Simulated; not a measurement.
## Electronic structure of B$_{2}$F$_{2}$H$_{2}$ (SMILES FBBF) in real space

```xyz
6

B    -0.0912   -1.2723   -0.4999
B    -1.0964    0.0965   -0.2515
F    -2.4093   -0.0422   -0.0867
F     0.2394   -1.6619   -1.7284
H    -0.6709    1.2352   -0.1702
H     0.3978   -1.9192    0.4092
```

Geometry: r2SCAN-D4/def2-SVP.

The calculation used isolated molecule in a Gaussian basis; Kohn-Sham density functional theory, functional PBE0.

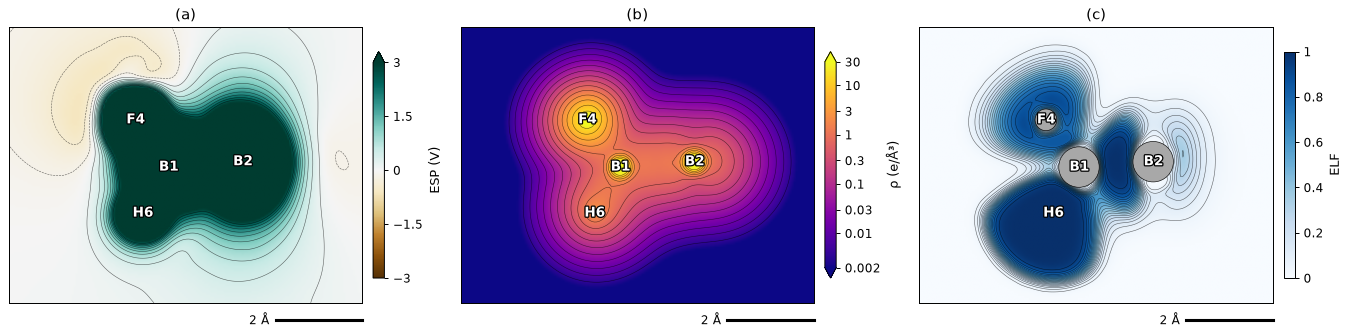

Figure 1. (a) electrostatic potential; (b) electron density; (c) electron localisation function on the plane of atoms B2, B1 and F4. Grey discs cover the atomic cores in the ELF map.

Q: Describe what can be read from this map.

A: The section cuts through B, F and H sites.
B–F (1.33 Å): ρ at the midpoint is about 2.2 e/Å³; the ELF peaks at about 0.85 between the atoms, as expected for a shared but strongly polarised pair.
B–B (1.72 Å): ρ is about 1.1 e/Å³ halfway; the ELF peaks at about 1 between the atoms (a shared electron pair).
B–H (1.22 Å): ρ at the midpoint is about 1.3 e/Å³; the ELF climbs to about 1 towards the hydrogen, as it does in any bond to H (an ordinary covalent bond to hydrogen).
The ELF also peaks beside F4, away from the bonds: lone-pair regions.
In this plane, outside the dense part of the molecule, the potential is most negative (−0.6 V) near F4.

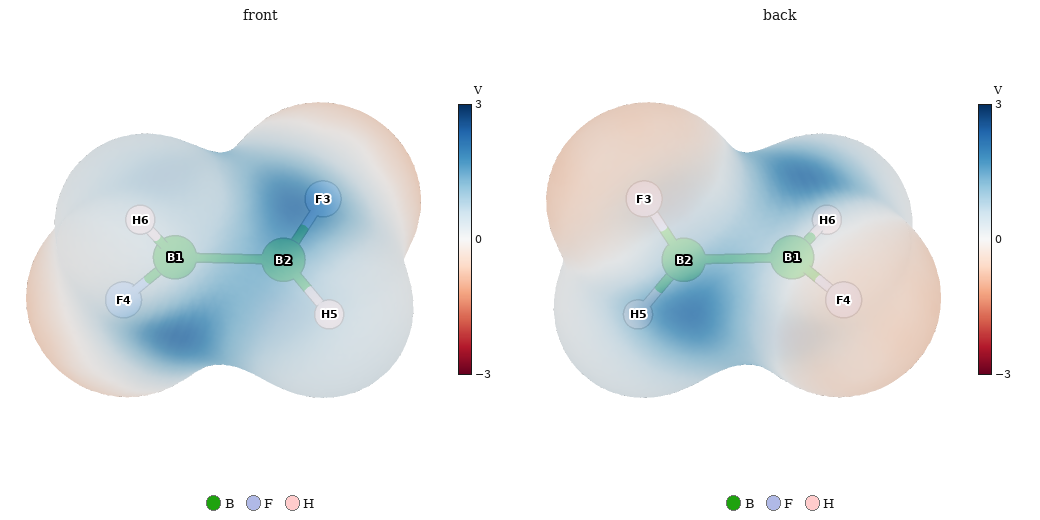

Figure 2. The molecular electrostatic potential painted on the density surface at 0.002 e/bohr³, seen from the front and from behind; the colour scale runs from red (negative) to blue (positive).

Q: Where is the surface potential most negative and most positive?

A: The most negative region (about −0.6 V) lies over F3 and F4, the most positive (about +2.1 V) over B1 and B2.

Q: What dipole moment does the calculation give?

A: Its dipole moment is 0.82 D.

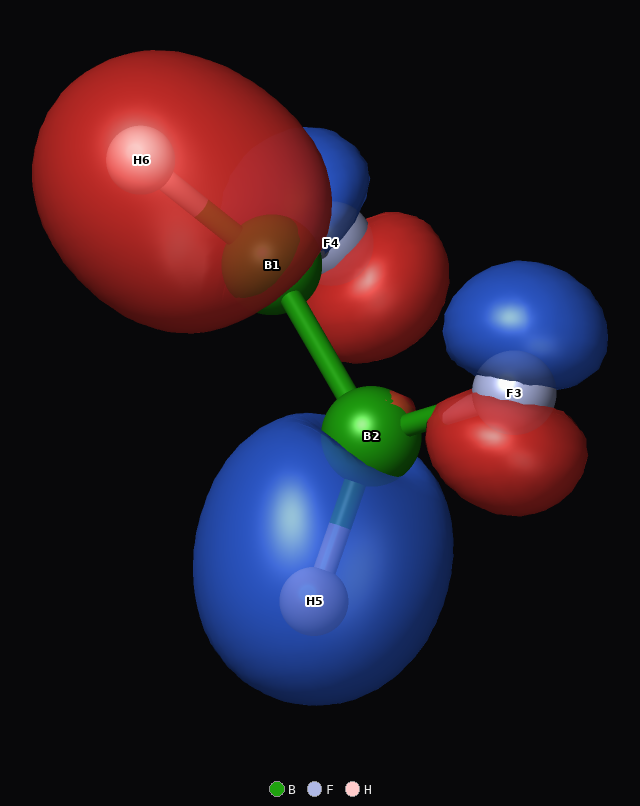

Figure 3. The HOMO−1 at ±0.15 Å⁻³ᐟ² (red and blue are the two phases), seen at an oblique angle.

Q: What is the character of this orbital?

A: Its weight (Hirshfeld) is mainly on H6 (about 20 %), H5 (about 20 %), B1 (about 15 %), B2 (about 15 %), F4 (about 15 %) and F3 (about 15 %). Its energy is −10.85 eV.

The run behind this (6 atoms in its input) took 4.8 s (wall time) on one thread of Intel Xeon Platinum 8259CL (Skylake/Cascade Lake). Command: `dft run input.yaml --threads 1 --pin off --max-ram 2610MiB --events-out events.jsonl --progress --plain --runs-dir runs`. The host was shared, and the program was a development build.
